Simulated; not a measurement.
H8CO6: several calculations on one system

Part 1: Relaxation

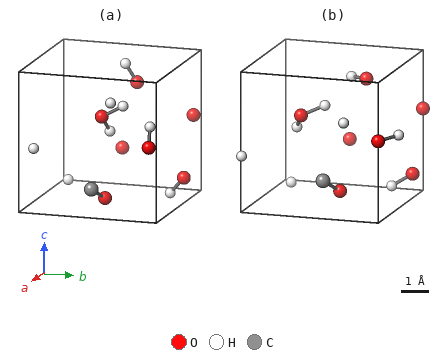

The structure of an amorphous cell of composition H₈CO₆ before (left) and after (right) a relaxation, at one scale.

Style: ball-and-stick. Shown: the cell of the calculation (origin shifted), slightly off an axis.

The cell holds 4 H2O + 1 CO2. The run prepares the start of a later molecular dynamics calculation, from a guessed geometry.

Level of theory: DFT PBEsol, scalar-relativistic, plane waves, PAW. (plane-wave cutoff 420 eV; k-point mesh 1 × 1 × 1; occupations fermi dirac; smearing width 0.05 eV; no spin polarisation; atoms relaxed in a fixed cell; force threshold 0.3 eV/Å; at most 15 steps)

Question: What changed between the two?

Answer: An H atom moves most: 1.56 Å roughly along [−1 −3 0]. Largest moves by element: H 1.56 Å, O 1.10 Å, C 0.49 Å. The cell doesn't change. Some distances before and after: H–O 0.969 → 1.015 Å, H–O 0.969 → 0.985 Å, C–O 1.179 → 1.169 Å. Bond angles that change, for instance: H–O–H 104.0° → 108.9°, O–C–O 180.0° → 177.2°. After 14 geometry steps the energy has fallen by 205 meV per atom. Largest force component left free by the constraints: 1.4 eV/Å at the start, 0.17 eV/Å at the end.

Limits of the set-up: the program's low-accuracy preset was used; the periodic images lie only 5.5 Å apart, so the values are limited by the cell's size.

Part 2: Dynamics

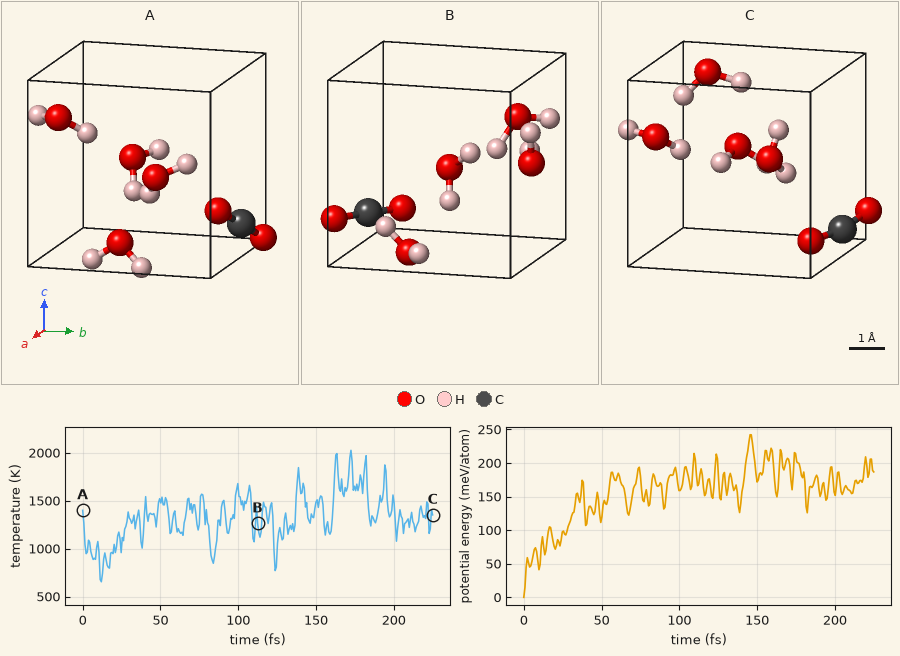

First-principles dynamics of a periodic cell with 4 H2O + 1 CO2 at 1.151 g/cm³, 225 fs long. Frames (A at 0 fs, B at 112 fs, C at 225 fs) and the history of the run. Style: ball-and-stick. Shown: the simulation cell, slightly off an axis. Atoms that leave the cell re-enter on the other side.

Method: DFT PBEsol, scalar-relativistic, plane waves, PAW. Settings: plane-wave cutoff 420 eV; k-point mesh 1 × 1 × 1; Fermi-Dirac smearing 0.05 eV; low-accuracy preset; Langevin thermostat (NVT); set temperature 1500 K; time step 0.75 fs; friction 0.02 per fs.

Question: What do the frames and curves show?

Answer: In the second half of the run the atoms are, in the root-mean-square, this far from where they began (common drift taken out): H 1.31 Å, O 0.89 Å, C 0.44 Å. The heavy atoms stay within a fraction of a molecule's size of their starting places; so short a run doesn't tell a liquid from a solid. Over the second half the temperature averages 1417 K (spread ±229 K). The potential energy in the second half lies on average 179 meV per atom above the first frame.

Limits of the set-up: the program's low-accuracy preset was used; the periodic images lie only 5.5 Å apart, so the values are limited by the cell's size.

Part 3: Dynamics

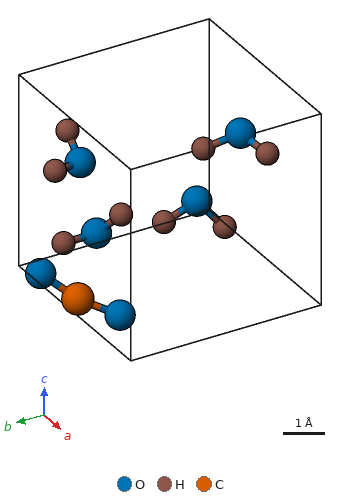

Starting frame of a dynamics run of a periodic cell with 4 H2O + 1 CO2 at 1.151 g/cm³. It starts from the last geometry of an earlier run, with fresh velocities. The picture is a ball-and-stick view of the simulation cell, seen from a free direction.

The calculation used DFT PBEsol, scalar-relativistic, plane waves, PAW.

Input
```yaml
accuracy: low
crystal:
  lattice:
    - [5.511272, 0.0, 0.0]
    - [0.0, 5.511272, 0.0]
    - [0.0, 0.0, 5.511272]
  atoms:
    - { symbol: O, position: [0.65998164, 0.97856744, 0.49182073] }
    - { symbol: H, position: [0.52829372, 1.0744293, 0.40250052] }
    - { symbol: H, position: [0.58846924, 0.80702767, 0.50343386] }
    - { symbol: O, position: [0.58041119, 0.40440533, 0.45208331] }
    - { symbol: H, position: [0.52967144, 0.54775208, 0.35942996] }
    - { symbol: H, position: [0.77049036, 0.36954996, 0.40154853] }
    - { symbol: O, position: [0.10097707, 0.7356634, 0.51296713] }
    - { symbol: H, position: [0.0383107, 0.76582992, 0.6572743] }
    - { symbol: H, position: [-0.04693239, 0.78074339, 0.40932764] }
    - { symbol: O, position: [0.80629839, 0.30792633, -0.108635] }
    - { symbol: H, position: [0.7614651, 0.47713037, -0.16236881] }
    - { symbol: H, position: [0.83916989, 0.18558578, -0.23509755] }
    - { symbol: C, position: [0.3969434, 0.92172923, 0.00091452] }
    - { symbol: O, position: [0.56853751, 0.80083984, -0.03396549] }
    - { symbol: O, position: [0.21280501, 1.00900963, 0.06784223] }
basis:
  ecutwfc: 420.0
kpoints:
  mp_grid: { grid: [1, 1, 1] }
hamiltonian:
  xc: pbesol
scf:
  occupations: { method: fermi_dirac, width: 0.05 }
  lower_state_search: "off"
md:
  timestep: 0.5
  n_steps: 400
  ensemble: nve
  temperature: 1500.0
  initial_velocities: maxwell_boltzmann
  seed: 523561
```

Command:
```bash
dft run input.yaml --threads 1 --pin off --max-ram 3072MiB --backend cpu --events-out ev --progress --plain --runs-dir out
```

> Predict how the run goes.

The mean temperature in the second half is 1363 K (standard deviation 231 K). The potential energy still changes at the end, so equilibrium isn't shown. The potential energy in the second half lies on average 16.4 meV per atom above the first frame. In the second half of the run the atoms are, in the root-mean-square, this far from where they began (common drift taken out): H 2.02 Å, O 1.37 Å, C 0.76 Å. The heavy atoms stay within a fraction of a molecule's size of their starting places; so short a run doesn't tell a liquid from a solid.

Along the run (each row but the first and the last is the mean over the interval that it begins):

```tsv
time (fs)	potential energy (meV/atom)	T (K)
0.0	0.0	1500
33.0	-16.4	1635
66.0	-11.7	1596
99.0	-3.9	1531
132.0	18.5	1346
165.0	34.8	1210
198.0	-13.0	1605
```

The paths of the atoms:

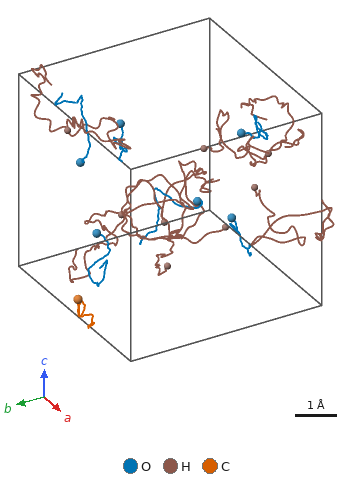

Limits of the set-up: the program's low-accuracy preset was used; the periodic images lie only 5.5 Å apart, so the values are limited by the cell's size.

Wall times with 15 atoms in the input: PBEsol relaxation, 7.3 s; PBEsol dynamics run (2 runs), 2.1 to 2.3 min each. They ran on one thread of AMD EPYC 9R45 (Zen 5). The times give a sense of scale, and aren't a controlled comparison. The hosts were shared with other jobs. The program was a development build.
